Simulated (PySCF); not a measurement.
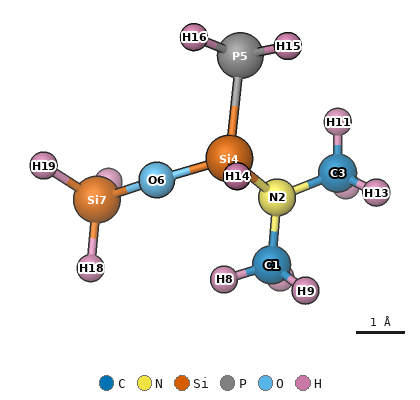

*The input geometry (ball-and-stick view, seen at a tilt; atoms are numbered from 1 in the order of the input).*

Bond lengths as drawn: C–H 1.09 to 1.10 Å, C–N 1.44 Å, H–P 1.38 Å, H–Si 1.46 to 1.47 Å, N–Si 1.71 Å, O–Si 1.62 Å and P–Si 2.24 Å.

Spin–spin coupling calculation of C2H12NOPSi2

- system: C2H12NOPSi2
- method: wB97X/def2-SVP indirect spin-spin coupling, non-relativistic, gas phase (PySCF 2.14.0)

Some settings of this run were made unusual or wrong on purpose. The geometry comes from this level: GFN2-xTB. Figures and captions count atoms from 1; the log counts them from 0 in places.

Output
```
damping 2.00 in the first 6 cycles
final grid: 144864 points
cycle   1  E = -1133.1980302362  dE =  7.758e-01  |g| = 7.417e-01  |ddm| = 4.094e+00
cycle   2  E = -1132.2171841791  dE =  9.808e-01  |g| = 2.289e+00  |ddm| = 1.251e+00
cycle   3  E = -1117.3821651826  dE =  1.484e+01  |g| = 6.564e+00  |ddm| = 7.736e+00
cycle   4  E = -992.8389940670  dE =  1.245e+02  |g| = 1.284e+01  |ddm| = 3.020e+01
cycle   5  E = -839.7519644746  dE =  1.531e+02  |g| = 1.289e+01  |ddm| = 7.101e+01
cycle   6  E = -695.4795083024  dE =  1.443e+02  |g| = 1.535e+01  |ddm| = 1.260e+02
cycle   7  E = -682.5086545975  dE =  1.297e+01  |g| = 1.300e+01  |ddm| = 1.105e+02
cycle   8  E = -1015.5358955703  dE = -3.330e+02  |g| = 1.593e+01  |ddm| = 7.377e+01
cycle   9  E = -1090.0237642480  dE = -7.449e+01  |g| = 7.199e+00  |ddm| = 3.104e+01
cycle  10  E = -1084.1060135872  dE =  5.918e+00  |g| = 7.936e+00  |ddm| = 2.753e+01
cycle  11  E = -1130.1089031863  dE = -4.600e+01  |g| = 2.802e+00  |ddm| = 2.312e+01
cycle  12  E = -1128.8986554210  dE =  1.210e+00  |g| = 3.672e+00  |ddm| = 1.177e+01
cycle  13  E = -1133.2535636410  dE = -4.355e+00  |g| = 4.441e-01  |ddm| = 9.062e+00
cycle  14  E = -1133.3045561858  dE = -5.099e-02  |g| = 2.101e-01  |ddm| = 7.115e-01
cycle  15  E = -1133.3139139782  dE = -9.358e-03  |g| = 5.195e-02  |ddm| = 2.276e-01
cycle  16  E = -1133.3147017472  dE = -7.878e-04  |g| = 1.322e-02  |ddm| = 7.881e-02
cycle  17  E = -1133.3147726710  dE = -7.092e-05  |g| = 4.044e-03  |ddm| = 3.091e-02
cycle  18  E = -1133.3147795991  dE = -6.928e-06  |g| = 1.061e-03  |ddm| = 9.497e-03
cycle  19  E = -1133.3147802200  dE = -6.208e-07  |g| = 3.320e-04  |ddm| = 3.004e-03
cycle  20  E = -1133.3147802887  dE = -6.873e-08  |g| = 1.263e-04  |ddm| = 1.053e-03
cycle  21  E = -1133.3147802964  dE = -7.652e-09  |g| = 4.169e-05  |ddm| = 3.432e-04
cycle  22  E = -1133.3147802971  dE = -7.367e-10  |g| = 1.133e-05  |ddm| = 9.820e-05
converged SCF energy = -1133.3147802971

Indirect spin-spin couplings (Hz)
  i      j    bonds     total        FC       PSO       DSO        SD
  0 C    1 N    1    -25.128   -24.405    -0.099    -0.117    -0.507
  0 C    2 C    2      1.531     1.725    -0.189    -0.005         -
  0 C    3 Si   2     -1.906    -2.048     0.073    -0.003     0.072
  0 C    4 P    3      2.356     2.315     0.010    -0.103     0.134
  0 C    5 O    3     -0.117    -0.122     0.024    -0.019         -
  0 C    6 Si   4     -0.516    -0.520    -0.006    -0.002     0.012
  0 C    7 H    1    163.682   162.332     0.419     0.932         -
  0 C    8 H    1    158.786   157.503     0.433     0.850         -
  0 C    9 H    1    166.762   165.516     0.395     0.851         -
  0 C   10 H    3     10.695    10.854     0.324    -0.483         -
  0 C   11 H    3      2.398     2.358    -0.002     0.042         -
  0 C   12 H    3      1.667     1.646     0.023    -0.002         -
  0 C   13 H    3     -0.167    -0.143     0.047    -0.070         -
  0 C   14 H    4     -0.420    -0.291     0.115    -0.244         -
  0 C   17 H    5      0.518     0.457    -0.076     0.136         -
  1 N    2 C    1    -26.865   -26.144    -0.098    -0.117    -0.505
  1 N    3 Si   1     39.055    41.310    -2.536     0.074     0.208
  1 N    4 P    2    -20.076   -20.206     0.167    -0.010    -0.027
  1 N    5 O    2      3.866     3.921    -0.093     0.006     0.032
  1 N    6 Si   3     -0.137    -0.129    -0.008    -0.002     0.002
  1 N    7 H    2      0.326     0.561    -0.193    -0.045     0.003
  1 N    8 H    2      1.052     1.256    -0.221     0.007     0.010
  1 N    9 H    2      0.650     0.882    -0.226    -0.009     0.004
  1 N   10 H    2      0.473     0.727    -0.211    -0.042    -0.002
  1 N   11 H    2      0.246     0.455    -0.203    -0.008     0.002
  1 N   12 H    2      1.020     1.210    -0.215     0.008     0.017
  1 N   13 H    2     -6.237    -6.370     0.073     0.077    -0.017
  1 N   14 H    3      0.175     0.150    -0.003     0.017     0.011
  1 N   15 H    3     -1.786    -1.933    -0.002     0.147     0.001
  1 N   18 H    4     -0.214    -0.289    -0.033     0.109    -0.002
  2 C    3 Si   2     -6.647    -6.803     0.111    -0.001     0.046
  2 C    4 P    3     14.778    14.814    -0.042     0.035    -0.029
  2 C    5 O    3     -1.017    -1.112     0.056     0.039         -
  2 C    7 H    3     10.606    10.765     0.326    -0.485         -
  2 C    8 H    3      1.285     1.258     0.035    -0.007         -
  2 C    9 H    3      2.942     2.899    -0.002     0.045         -
  2 C   10 H    1    163.079   161.708     0.453     0.918         -
  2 C   11 H    1    166.536   165.309     0.390     0.837         -
  2 C   12 H    1    159.090   157.804     0.445     0.841         -
  2 C   13 H    3     -0.735    -0.612     0.092    -0.215         -
  2 C   14 H    4      0.523     0.472    -0.056     0.106         -
  2 C   15 H    4      3.635     3.880     0.097    -0.342         -
  3 Si   4 P    1    -38.656   -36.736     5.480    -0.128    -7.271
  3 Si   5 O    1      7.758    12.123    -4.663     0.095     0.203
  3 Si   6 Si   2     -1.573    -1.805     0.059    -0.045     0.219
  3 Si   7 H    3     -2.361    -2.474     0.237    -0.175     0.051
  3 Si   8 H    3     -0.261    -0.348    -0.017     0.085     0.019
  3 Si   9 H    3     -5.463    -5.488    -0.199     0.250    -0.027
  3 Si  10 H    3     -3.612    -3.647     0.161    -0.173     0.047
  3 Si  11 H    3     -6.053    -6.068    -0.185     0.242    -0.042
  3 Si  12 H    3     -0.122    -0.138    -0.053     0.086    -0.016
  3 Si  13 H    1   -200.198  -200.454     1.144    -0.548    -0.339
  3 Si  14 H    2      4.154     4.101     0.235    -0.098    -0.084
  3 Si  15 H    2      4.151     4.080     0.246    -0.099    -0.075
  3 Si  16 H    3      0.046    -0.008    -0.008     0.068    -0.006
  3 Si  17 H    3     -0.694    -0.746    -0.088     0.175    -0.035
  3 Si  18 H    3     -2.008    -2.041    -0.123     0.213    -0.057
  4 P    5 O    2     -6.438    -6.760     0.911    -0.002    -0.587
  4 P    6 Si   3     -0.371    -0.402    -0.024     0.033     0.022
  4 P    7 H    4      0.970     1.142     0.144    -0.385     0.070
  4 P    8 H    4      1.645     1.743     0.260    -0.400     0.042
  4 P    9 H    4     -0.269    -0.180     0.234    -0.333     0.009
  4 P   10 H    4     -0.678    -1.398     0.283     0.702    -0.264
  4 P   11 H    4     -0.342    -0.345     0.272    -0.193    -0.076
  4 P   12 H    4     -0.537    -0.579     0.336    -0.217    -0.077
  4 P   13 H    2      7.759     8.820    -0.575    -0.336    -0.151
  4 P   14 H    1    164.431   157.478     6.856     0.522    -0.425
  4 P   15 H    1    176.143   169.804     6.282     0.523    -0.466
  4 P   16 H    4      0.430     0.372     0.078     0.039    -0.059
  4 P   17 H    4      0.467     0.683     0.193    -0.408    -0.001
  4 P   18 H    4     -0.160    -0.124     0.121    -0.094    -0.064
  5 O    6 Si   1      9.864    13.524    -4.064     0.069     0.334
  5 O    7 H    4     -0.282    -0.131     0.150    -0.301         -
  5 O    9 H    4     -0.606    -0.617    -0.051     0.062         -
  5 O   10 H    4     -0.261    -0.371    -0.021     0.131         -
  5 O   11 H    4      0.358     0.298    -0.062     0.122         -
  5 O   12 H    4     -0.843    -0.944    -0.066     0.167         -
  5 O   13 H    2    -20.405   -20.522     0.150    -0.033         -
  5 O   14 H    3     -3.234    -3.465     0.048     0.183         -
  5 O   15 H    3     -0.511    -0.427     0.025    -0.109         -
  5 O   16 H    2     -5.070    -5.114    -0.064     0.108         -
  5 O   17 H    2     -9.329    -9.352    -0.036     0.059         -
  5 O   18 H    2    -11.378   -11.399    -0.028     0.049         -
  6 Si   7 H    5     -0.292    -0.257     0.126    -0.213     0.051
  6 Si  13 H    3     -2.861    -2.870    -0.184     0.263    -0.070
  6 Si  16 H    1   -179.590  -179.842     0.889    -0.292    -0.344
  6 Si  17 H    1   -179.735  -180.100     0.970    -0.287    -0.319
  6 Si  18 H    1   -189.494  -189.889     1.025    -0.277    -0.353
  7 H    8 H    2     -8.324    -8.105     1.801    -2.020         -
  7 H    9 H    2     -9.490    -9.234     1.785    -2.041         -
  7 H   10 H    4      1.050     1.537     1.343    -1.830         -
  7 H   12 H    4     -0.611    -0.186     1.170    -1.596         -
  7 H   13 H    4      0.278     0.246    -0.171     0.203         -
  7 H   14 H    5     -0.622    -0.027     0.465    -1.060         -
  7 H   15 H    5     -0.436     0.166     0.359    -0.960         -
  7 H   16 H    6      0.355     0.153    -0.402     0.604         -
  7 H   17 H    6      1.149     0.172    -1.213     2.190         -
  7 H   18 H    6     -0.609     0.179     0.126    -0.914         -
  8 H    9 H    2     -7.216    -6.890     1.853    -2.179         -
  8 H   10 H    4     -0.575    -0.164     1.178    -1.589         -
  8 H   11 H    4      1.021     1.126     0.501    -0.606         -
  8 H   12 H    4      1.347     0.880    -0.785     1.252         -
  8 H   13 H    4      0.648     0.486    -0.091     0.252         -
  8 H   15 H    5     -0.542     0.061     0.493    -1.096         -
  8 H   16 H    6     -0.191     0.062     0.536    -0.789         -
  8 H   18 H    6     -0.476     0.094     0.499    -1.070         -
  9 H   10 H    4     -0.161     0.203     1.118    -1.483         -
  9 H   11 H    4      1.273     0.667    -1.065     1.672         -
  9 H   12 H    4      0.872     0.962     0.470    -0.559         -
  9 H   13 H    4     -0.378     0.216     0.900    -1.494         -
  9 H   14 H    5     -0.270     0.165     0.559    -0.994         -
  9 H   15 H    5     -0.488     0.133     0.544    -1.164         -
  9 H   16 H    6      0.268     0.029    -0.156     0.396         -
  9 H   18 H    6     -0.610     0.010     0.400    -1.020         -
 10 H   11 H    2     -9.769    -9.549     1.805    -2.025         -
 10 H   12 H    2     -8.274    -8.087     1.837    -2.025         -
 10 H   13 H    4     -0.501     0.024     0.214    -0.738         -
 10 H   14 H    5      1.359     0.477    -0.988     1.870         -
 10 H   15 H    5     -1.160     0.090     0.218    -1.468         -
 10 H   17 H    6     -0.397     0.017     0.417    -0.831         -
 10 H   18 H    6     -0.488    -0.005     0.299    -0.782         -
 11 H   12 H    2     -6.831    -6.502     1.873    -2.202         -
 11 H   13 H    4      0.180     0.875     0.897    -1.592         -
 11 H   15 H    5     -0.872    -0.053     0.592    -1.411         -
 11 H   17 H    6     -0.201    -0.002     0.281    -0.480         -
 11 H   18 H    6     -0.446     0.017     0.365    -0.828         -
 12 H   14 H    5      0.202    -0.023     0.004     0.221         -
 12 H   15 H    5     -0.752    -0.010     0.514    -1.256         -
 12 H   16 H    6     -0.223     0.013     0.481    -0.717         -
 12 H   17 H    6     -0.267     0.004     0.423    -0.694         -
 12 H   18 H    6     -0.513    -0.017     0.467    -0.962         -
 13 H   14 H    3      1.550     1.204    -0.197     0.543         -
 13 H   15 H    3      0.189     0.112    -0.068     0.145         -
 13 H   16 H    4     -0.582     0.377     0.565    -1.524         -
 13 H   17 H    4     -0.488    -0.175     0.255    -0.568         -
 13 H   18 H    4     -0.531    -0.098     0.340    -0.773         -
 14 H   15 H    2     -8.588    -8.668     0.761    -0.682         -
 14 H   16 H    5     -0.630     0.053     0.322    -1.006         -
 14 H   17 H    5     -0.721    -0.019     0.393    -1.095         -
 14 H   18 H    5     -0.583    -0.012     0.294    -0.864         -
 15 H   16 H    5     -0.154    -0.018     0.087    -0.223         -
 15 H   17 H    5     -0.541     0.020     0.332    -0.892         -
 15 H   18 H    5      0.333     0.001    -0.159     0.491         -
 16 H   17 H    2      8.880    10.451     0.478    -2.049         -
 16 H   18 H    2      8.963    10.661     0.527    -2.225         -
 17 H   18 H    2      7.567     9.257     0.532    -2.222         -
```

The run was set up as follows.

The input
```
{"job": {"kind": "j", "xc": "wB97X", "basis": "def2-SVP", "scf": {"damp": 2.0, "max_cycle": 89}}, "charge": 0, "multiplicity": 1}
C     -1.051249     1.149888    -1.217197
N     -0.978297     0.163436    -0.169195
C     -2.257261    -0.419151     0.147198
Si     0.336014     0.171238     0.931953
P      0.239795    -1.778761     2.020954
O      1.720057     0.265646     0.095087
Si     2.697340    -0.078181    -1.151466
H     -0.049132     1.496518    -1.450885
H     -1.662860     2.010447    -0.921980
H     -1.492249     0.707564    -2.114138
H     -2.125776    -1.195836     0.900379
H     -2.689665    -0.872144    -0.749130
H     -2.961788     0.329023     0.530324
H      0.455332     1.364512     1.785159
H     -0.506847    -1.285318     3.075551
H      1.429761    -1.577036     2.692412
H      2.187499    -1.231463    -1.888460
H      2.703676     1.122455    -1.989680
H      3.995843    -0.333586    -0.534348
```

The first line tells a small driver script what to run in PySCF; the rest is the geometry in Å.

Launched with:
```bash
OMP_NUM_THREADS=1 python <driver script> task.json out
```

Outcome

| quantity | value |
| --- | --- |
| outcome | converged |
| total energy | −1133.314780 hartree |
| HOMO | −8.78 eV |
| LUMO | 2.59 eV |
| dipole moment | 1.23 D |
| hardware | 1 CPU thread, shared host |
| wall time | 1.9 min |
| peak memory | 0.99 GiB |

What went wrong

Some settings of this run were drawn to be unusual or wrong. It converged; results that depend on the unusual settings are not reference values.

Hardware used: one thread of Arm Neoverse V1. The machine was shared with other jobs.
